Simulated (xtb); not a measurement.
**Frequency calculation, with input and output: CH$_{6}$NSn**

- system: CH$_{6}$NSn, multiplicity 2, SMILES [CH3][SnH][NH2]
- method: GFN1-xTB (xtb 6.7.1)

The geometry was optimised with GFN1-xTB.

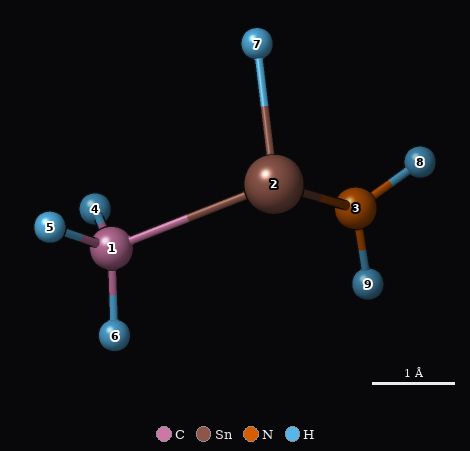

The structure (ball-and-stick view, seen at a tilt; atoms are numbered from 1 in the order of the input). Sticks mark near contacts. Bond lengths as drawn: C–H 1.08 Å, C–Sn 2.28 Å, H–N 1.00 Å, H–Sn 1.78 Å and N–Sn 2.12 Å.

**The input (mol.xyz)**
```
9
CH6NSn
C     -0.882330     0.933755    -0.843736
Sn     1.080882     0.617836     0.265907
N      0.470421    -1.170101     1.216845
H     -1.137202    -0.007985    -1.313792
H     -0.730889     1.701342    -1.592635
H     -1.663195     1.236377    -0.157812
H      1.972111    -0.314882    -0.966661
H      1.154115    -1.852658     1.490637
H     -0.263915    -1.143683     1.901237
```

**File detailed.inp**
```
$hess
   step=0.1
$end
```

Hardware: 1 thread of INTEL XEON PLATINUM @ 2.10GHz (Emerald Rapids), 24 GiB of memory available, shared host.

Launch command:
```bash
xtb mol.xyz --input detailed.inp --hess --gfn1 -c 0 -u 1 -P 1 > xtb.out
```

**What the program printed**
```
* xtb version 6.7.1
   ID    Z sym.   atoms
    1    6 C      1
    2   50 Sn     2
    3    7 N      3
    4    1 H      4-9

           -------------------------------------------------
          |                Calculation Setup                |
           -------------------------------------------------

          program call               : xtb mol.xyz --input detailed.inp --hess --gfn1 -c 0 -u 1 -P 1
          coordinate file            : mol.xyz
          omp threads                :                     1

########################################################################
[WARNING] Please study the warnings concerning your input carefully
-1- prog_main_parseArguments: The use of '--gfn1' is discouraged, please use '--gfn 1' next time
########################################################################

           -------------------------------------------------
          |                 G F N 1 - x T B                 |
           -------------------------------------------------

      * Hamiltonian:
        H0-scaling (s, p, d)           1.850000    2.250000    2.000000
        zeta-weighting                 0.000000
      * Dispersion:
        s8                             2.400000
        a1                             0.630000
        a2                             5.000000
        s9                             0.000000
      * Repulsion:
        kExp                           1.500000
        rExp                           1.000000
      * Coulomb:
        alpha                          2.000000
        third order                    atomic
        anisotropic                    false
      * Halogen bond correction:
        rad-scale                      1.300000
        damping                        0.440000

          ...................................................
          :                      SETUP                      :
          :.................................................:
          :  # basis functions                  30          :
          :  # atomic orbitals                  29          :
          :  # shells                           19          :
          :  # electrons                        19          :
          :  # halogen bonds                     0          :
          :  max. iterations                   250          :
          :  Hamiltonian                  GFN1-xTB          :
          :  restarted?                      false          :
          :  GBSA solvation                  false          :
          :  PC potential                    false          :
          :  electronic temp.          300.0000000     K    :
          :  accuracy                    1.0000000          :
          :  -> integral cutoff          0.2500000E+02      :
          :  -> integral neglect         0.1000000E-07      :
          :  -> SCF convergence          0.1000000E-05 Eh   :
          :  -> wf. convergence          0.2000000E-04 e    :
          :  Broyden damping             0.4000000          :
          :  net charge                          0          :
          :  unpaired electrons                  1          :
          ...................................................

 iter      E             dE          RMSdq      gap      omega  full diag
   1    -10.9876812 -0.109877E+02  0.599E+00    3.70       0.0  T
   2    -11.0423671 -0.546858E-01  0.455E+00    4.67       1.0  T
   3    -11.0885441 -0.461771E-01  0.260E+00    4.66       1.0  T
   4    -11.0928847 -0.434059E-02  0.225E-01    4.68       1.0  T
   5    -11.0932514 -0.366681E-03  0.946E-02    4.70       1.0  T
   6    -11.0932880 -0.365981E-04  0.596E-02    4.71       1.0  T
   7    -11.0933253 -0.372640E-04  0.751E-03    4.71       4.4  T
   8    -11.0933259 -0.579443E-06  0.262E-03    4.71      12.7  T
   9    -11.0933258  0.817706E-08  0.268E-03    4.71      12.4  T
  10    -11.0933259 -0.673232E-07  0.383E-04    4.71      87.1  T
  11    -11.0933259 -0.161551E-08  0.123E-04    4.71     271.1  T
  12    -11.0933259 -0.168058E-09  0.118E-05    4.71    2835.5  T

   *** convergence criteria satisfied after 12 iterations ***

         #    Occupation            Energy/Eh            Energy/eV
      -------------------------------------------------------------
         1        2.0000           -0.9185425             -24.9948
       ...           ...                  ...                  ...
         4        2.0000           -0.5373160             -14.6211
         5        2.0000           -0.5044105             -13.7257
         6        2.0000           -0.5038586             -13.7107
         7        2.0000           -0.4638019             -12.6207
         8        2.0000           -0.4349462             -11.8355
         9        2.0000           -0.4148477             -11.2886
        10        1.0000           -0.3692271             -10.0472 (HOMO)
        11                         -0.1962632              -5.3406 (LUMO)
        12                         -0.1794099              -4.8820
        13                         -0.1020923              -2.7781
        14                         -0.0936343              -2.5479
        15                         -0.0830874              -2.2609
       ...                                ...                  ...
        29                          0.8155099              22.1912
      -------------------------------------------------------------
                  HL-Gap            0.1729639 Eh            4.7066 eV
             Fermi-level           -0.3373913 Eh           -9.1809 eV

 SCC (total)                   0 d,  0 h,  0 min,  0.005 sec
 SCC setup                      ...        0 min,  0.000 sec (  1.106%)
 Dispersion                     ...        0 min,  0.000 sec (  0.468%)
 classical contributions        ...        0 min,  0.000 sec (  0.247%)
 integral evaluation            ...        0 min,  0.001 sec ( 24.593%)
 iterations                     ...        0 min,  0.001 sec ( 29.878%)
 molecular gradient             ...        0 min,  0.002 sec ( 42.264%)
 printout                       ...        0 min,  0.000 sec (  1.310%)

         :::::::::::::::::::::::::::::::::::::::::::::::::::::
         ::                     SUMMARY                     ::
         :::::::::::::::::::::::::::::::::::::::::::::::::::::
         :: total energy             -10.998074472965 Eh    ::
         :: gradient norm              0.000022872158 Eh/a0 ::
         :: HOMO-LUMO gap              4.706587326559 eV    ::
         ::.................................................::
         :: SCC energy               -11.093325918935 Eh    ::
         :: -> electrostatic           0.018709136596 Eh    ::
         :: repulsion energy           0.097627350507 Eh    ::
         :: dispersion energy         -0.002375904537 Eh    ::
         :: halogen bond corr.         0.000000000000 Eh    ::
         :: add. restraining           0.000000000000 Eh    ::
         :: total charge              -0.000000000000 e     ::
         :::::::::::::::::::::::::::::::::::::::::::::::::::::

           -------------------------------------------------
          |                Numerical Hessian                |
           -------------------------------------------------
step length          :   0.10000
SCC accuracy         :   0.30000
Hessian scale factor :   1.00000
frozen atoms in %    :   0.00000    0
RMS gradient         :   0.00002
estimated CPU  time      0.00 min

writing file <hessian>.

 projected vibrational frequencies (cm⁻¹)
eigval :       -0.00    -0.00    -0.00    -0.00    -0.00     0.00
eigval :      -89.97   103.55   171.52   412.95   444.29   455.87
eigval :      483.09   497.09   617.40   630.38   655.21  1138.74
eigval :     1414.24  1435.93  1492.64  1683.59  3079.37  3138.07
eigval :     3141.77  3523.83  3593.14
           -------------------------------------------------
          |                Property Printout                |
           -------------------------------------------------

    * Orbital Energies and Occupations

         #    Occupation            Energy/Eh            Energy/eV
      -------------------------------------------------------------
         1        2.0000           -0.9185425             -24.9948
         2        2.0000           -0.7247435             -19.7213
         3        2.0000           -0.6040343             -16.4366
         4        2.0000           -0.5373161             -14.6211
         5        2.0000           -0.5044105             -13.7257
         6        2.0000           -0.5038585             -13.7107
         7        2.0000           -0.4638020             -12.6207
         8        2.0000           -0.4349461             -11.8355
         9        2.0000           -0.4148478             -11.2886
        10        1.0000           -0.3692272             -10.0472 (HOMO)
        11                         -0.1962632              -5.3406 (LUMO)
        12                         -0.1794099              -4.8820
        13                         -0.1020923              -2.7781
        14                         -0.0936344              -2.5479
        15                         -0.0830874              -2.2609
        16                         -0.0789549              -2.1485
        17                         -0.0552149              -1.5025
        18                         -0.0450807              -1.2267
        19                         -0.0128839              -0.3506
        20                         -0.0002236              -0.0061
        21                          0.0287898               0.7834
       ...                                ...                  ...
        29                          0.8155100              22.1912
      -------------------------------------------------------------
                  HL-Gap            0.1729639 Eh            4.7066 eV
             Fermi-level           -0.3373913 Eh           -9.1809 eV

  Mulliken/CM5 charges         n(s)   n(p)   n(d)
     1C    -0.15310 -0.30265   1.043  3.110  0.000
     2Sn    0.22257  0.23933   1.960  1.713  0.104
     3N    -0.48252 -0.92625   1.512  3.971  0.000
     4H     0.03949  0.09204   0.961  0.000  0.000
     5H     0.02707  0.07876   0.973  0.000  0.000
     6H     0.02708  0.07892   0.973  0.000  0.000
     7H    -0.06575 -0.02485   1.066  0.000  0.000
     8H     0.19386  0.38357   0.806  0.000  0.000
     9H     0.19129  0.38113   0.809  0.000  0.000

Wiberg/Mayer (AO) data.
largest (>0.10) Wiberg bond orders for each atom

 ---------------------------------------------------------------------------
     #   Z sym  total        # sym  WBO       # sym  WBO       # sym  WBO
 ---------------------------------------------------------------------------
     1   6 C    3.920 --     6 H    0.995     5 H    0.992     4 H    0.988
                             2 Sn   0.686     3 N    0.170
     2  50 Sn   2.479 --     3 N    0.966     7 H    0.823     1 C    0.686
     3   7 N    3.136 --     2 Sn   0.966     9 H    0.959     8 H    0.957
                             1 C    0.170
     4   1 H    1.000 --     1 C    0.988
     5   1 H    1.002 --     1 C    0.992
     6   1 H    1.003 --     1 C    0.995
     7   1 H    0.989 --     2 Sn   0.823
     8   1 H    0.964 --     3 N    0.957
     9   1 H    0.967 --     3 N    0.959
 ---------------------------------------------------------------------------

Topologies differ in total number of bonds
Writing topology from bond orders to xtbtopo.mol

 dipole moment from electron density (au)
     X       Y       Z
   0.0117   0.4076   0.8358  total (Debye):    2.364

           -------------------------------------------------
          |               Frequency Printout                |
           -------------------------------------------------
 projected vibrational frequencies (cm⁻¹)
eigval :       -0.00    -0.00    -0.00    -0.00    -0.00     0.00
eigval :      -89.97   103.55   171.52   412.95   444.29   455.87
eigval :      483.09   497.09   617.40   630.38   655.21  1138.74
Molecule has no symmetry elements
It seems to be the C1 point group
eigval :     1414.24  1435.93  1492.64  1683.59  3079.37  3138.07
eigval :     3141.77  3523.83  3593.14
 reduced masses (amu)
   1: 11.37   2: 10.43   3: 13.86   4:104.28   5: 98.30   6:106.21   7:  1.98   8: 18.03
   9:  3.92  10: 12.80  11:  9.66  12:  9.89  13: 14.78  14:  6.72  15:  3.07  16:  4.31
  17:  3.31  18:  2.79  19:  1.74  20:  1.72  21:  2.12  22:  2.06  23:  1.22  24:  2.04
  25:  2.04  26:  1.54  27:  2.13
 IR intensities (km·mol⁻¹)
   1:  2.34   2:  2.18   3:  0.61   4:  0.29   5:  0.01   6:  0.54   7:  0.31   8:  4.56
   9: 16.73  10: 15.51  11: 20.43  12: 63.63  13: 58.82  14:225.95  15: 63.27  16:320.04
  17:100.74  18: 46.17  19:  6.08  20:  7.79  21: 46.68  22:721.50  23: 23.64  24: 13.63
  25: 12.15  26:  6.09  27:  0.13
 Raman intensities (Ä⁴*amu⁻¹)
   1:  0.00   2:  0.00   3:  0.00   4:  0.00   5:  0.00   6:  0.00   7:  0.00   8:  0.00
   9:  0.00  10:  0.00  11:  0.00  12:  0.00  13:  0.00  14:  0.00  15:  0.00  16:  0.00
  17:  0.00  18:  0.00  19:  0.00  20:  0.00  21:  0.00  22:  0.00  23:  0.00  24:  0.00
  25:  0.00  26:  0.00  27:  0.00
 output can be read by thermo (or use thermo option).
 writing <g98.out> molden fake output.
 recommended (thermochemical) frequency scaling factor: 1.0
           -------------------------------------------------
          |             Thermodynamic Functions             |
           -------------------------------------------------

c1  symmetry found (for desy threshold:  0.10E+00) used in thermo

          ...................................................
          :                      SETUP                      :
          :.................................................:
          :  # frequencies                          20      :
          :  # imaginary freq.                       1      :
          :  linear?                             false      :
          :  only rotor calc.                    false      :
          :  symmetry                               c1      :
          :  rotational number                       1      :
          :  scaling factor                  1.0000000      :
          :  rotor cutoff                   50.0000000 cm⁻¹ :
          :  imag. cutoff                  -20.0000000 cm⁻¹ :
          :.................................................:

    mode    ω/cm⁻¹     T·S(HO)/kcal·mol⁻¹    T·S(FR)/kcal·mol⁻¹   T·S(vib)
   ------------------------------------------------------------------------
       1    103.55    -1.00965 ( 94.84%)    -0.84041 (  5.16%)    -1.00092
       2    171.52    -0.72116 ( 99.28%)    -0.69110 (  0.72%)    -0.72094
   ------------------------------------------------------------------------

   temp. (K)  partition function   enthalpy   heat capacity  entropy
                                   cal/mol     cal/K/mol   cal/K/mol   J/K/mol
 298.15  VIB   9.44                 1939.748     13.916     10.939
         ROT  0.720E+05              888.752      2.981     25.207
         INT  0.680E+06             2828.501     16.897     36.146
         TR   0.179E+28             1481.254      4.968     40.923
         TOT                        4309.7545    21.8647    77.0694   322.4585

       T/K    H(0)-H(T)+PV         H(T)/Eh          T*S/Eh         G(T)/Eh
   ------------------------------------------------------------------------
    298.15    0.686803E-02    0.709134E-01    0.366182E-01    0.342953E-01
   ------------------------------------------------------------------------

         :::::::::::::::::::::::::::::::::::::::::::::::::::::
         ::                  THERMODYNAMIC                  ::
         :::::::::::::::::::::::::::::::::::::::::::::::::::::
         :: total free energy         -10.963779215726 Eh   ::
         ::.................................................::
         :: total energy              -10.998074472966 Eh   ::
         :: zero point energy           0.064045395898 Eh   ::
         :: G(RRHO) w/o ZPVE           -0.029750138658 Eh   ::
         :: G(RRHO) contrib.            0.034295257241 Eh   ::
         :::::::::::::::::::::::::::::::::::::::::::::::::::::
imag cut-off (cm-1) :    5.00
 found            1  significant imaginary frequency
 writing imag mode distorted coords to xtbhess.xyz
 for further optimization.

           -------------------------------------------------
          | TOTAL ENERGY              -10.998074472966 Eh   |
          | TOTAL ENTHALPY            -10.927161046160 Eh   |
          | TOTAL FREE ENERGY         -10.963779215726 Eh   |
          | GRADIENT NORM               0.000022848470 Eh/α |
          | HOMO-LUMO GAP               4.706588250853 eV   |
           -------------------------------------------------

------------------------------------------------------------------------
------------------------------------------------------------------------
 total:
 *  cpu-time:     0 d,  0 h,  0 min,  0.265 sec
 * ratio c/w:     0.998 speedup
 SCF:
 *  cpu-time:     0 d,  0 h,  0 min,  0.005 sec
 * ratio c/w:     1.000 speedup
 analytical hessian:
 *  cpu-time:     0 d,  0 h,  0 min,  0.255 sec
 * ratio c/w:     0.998 speedup
```

**File vibspectrum**
```
$vibrational spectrum
#  mode     symmetry     wave number   IR intensity    selection rules
#                         cm**(-1)      (km*mol⁻¹)        IR
     1                      -0.00         0.00000          -
     2                      -0.00         0.00000          -
     3                      -0.00         0.00000          -
     4                      -0.00         0.00000          -
     5                      -0.00         0.00000          -
     6                       0.00         0.00000          -
     7        a            -89.97         0.31347         YES
     8        a            103.55         4.56476         YES
     9        a            171.52        16.73343         YES
    10        a            412.95        15.51423         YES
    11        a            444.29        20.43009         YES
    12        a            455.87        63.63463         YES
    13        a            483.09        58.81952         YES
    14        a            497.09       225.94857         YES
    15        a            617.40        63.27237         YES
    16        a            630.38       320.04259         YES
    17        a            655.21       100.73724         YES
    18        a           1138.74        46.17354         YES
    19        a           1414.24         6.08149         YES
    20        a           1435.93         7.78784         YES
    21        a           1492.64        46.67983         YES
    22        a           1683.59       721.50223         YES
    23        a           3079.37        23.64277         YES
    24        a           3138.07        13.62549         YES
    25        a           3141.77        12.14997         YES
    26        a           3523.83         6.08581         YES
    27        a           3593.14         0.12597         YES
$end
```

**Standard error**
```
normal termination of xtb
```

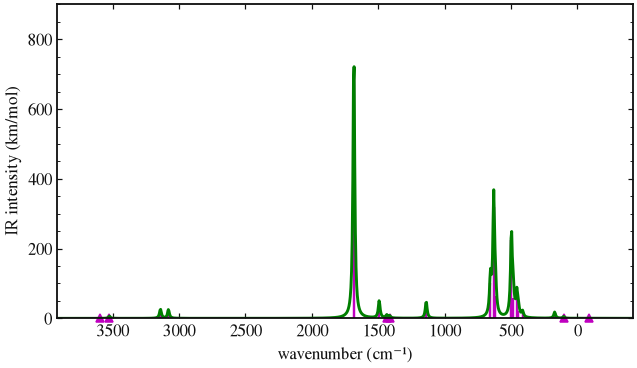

Harmonic infrared spectrum, unscaled: sticks (degenerate modes added up, dark ones marked on the axis) with a Lorentzian envelope of 16 cm⁻¹ full width, scaled to the tallest stick; imaginary modes are drawn at negative wavenumbers. 21 modes from 90i to 3593 cm⁻¹, 1 imaginary beyond 8i (90i cm⁻¹): not a clean minimum; so soft a mode can be a shallow saddle, an incomplete relaxation or noise of the force constants. The strongest line is at 1684 cm⁻¹ (722 km/mol).

**Key numbers**

```json
{"quantity": "outcome", "value": "converged"}
{"quantity": "electrons treated", "value": "19"}
{"quantity": "total energy", "value": "−10.998074 hartree"}
{"quantity": "dispersion energy", "value": "−0.002376 hartree"}
{"quantity": "basis functions", "value": "30"}
{"quantity": "zero-point energy", "value": "0.064045 hartree"}
{"quantity": "dipole moment", "value": "2.36 D"}
{"quantity": "wavenumbers, lowest and highest", "value": "90i and 3593 cm⁻¹"}
{"quantity": "peak memory", "value": "0.071 GiB"}
```

**Remarks**

Settings chosen away from the usual ones: method = gfn1-xtb; task = frequencies; x = {"hess_step": 0.1}; geo = {"prev": "A"}. These settings are looser than, or depart from, a standard set-up, so the numbers are not reference values for this system. The record of the run, not the program, notes: no spin polarisation: high-spin states lie too high.
